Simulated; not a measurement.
# Bond angles in amorphous 50ZnO–25In₂O₃–25Ga₂O₃ (mol %)

Amorphous 50ZnO–25In₂O₃–25Ga₂O₃ (mol %) at 6.08 g/cm³. 84 atoms were held at 2600 K for 0.7 ps with the machine-learned potential MACE-MP-0b2 and cooled to 300 K within 2.7 ps, a quench that leaves the atoms little time to order. After that the atoms were relaxed with PBE in the fixed cell. The density was set from the start. At this density PBE finds a pressure of 1.9 GPa: the cell would rather grow.

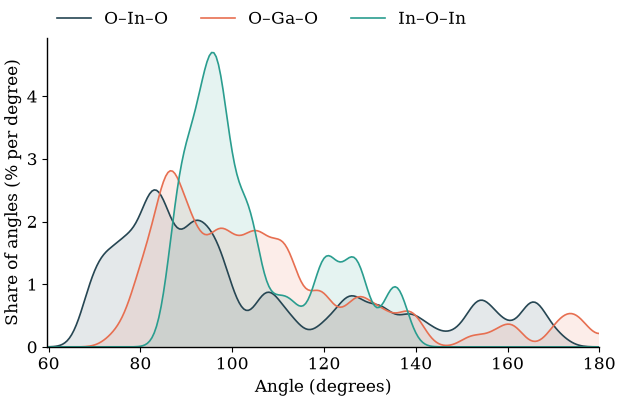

The O–In–O angles average 104.2° with a standard deviation of 28.9°; 7 of the 12 In atoms have five neighbours and 5 six, counted to 2.6 Å. The O–Ga–O angles average 107.4° with a standard deviation of 24.2°; 8 of the 12 Ga atoms have five neighbours and 4 four, counted to 2.4 Å. The In–O–In angles average 104.4° with a standard deviation of 14.3°. The curves are smoothed by 2.5°.

Values given without a source come from calculations.

The run (relaxation of atoms, PBE, ZnInGaO4, 84 atoms, k-mesh 1×1×1, cutoff 420 eV) took 98 s on 4 threads of Arm Neoverse V1, shared host.
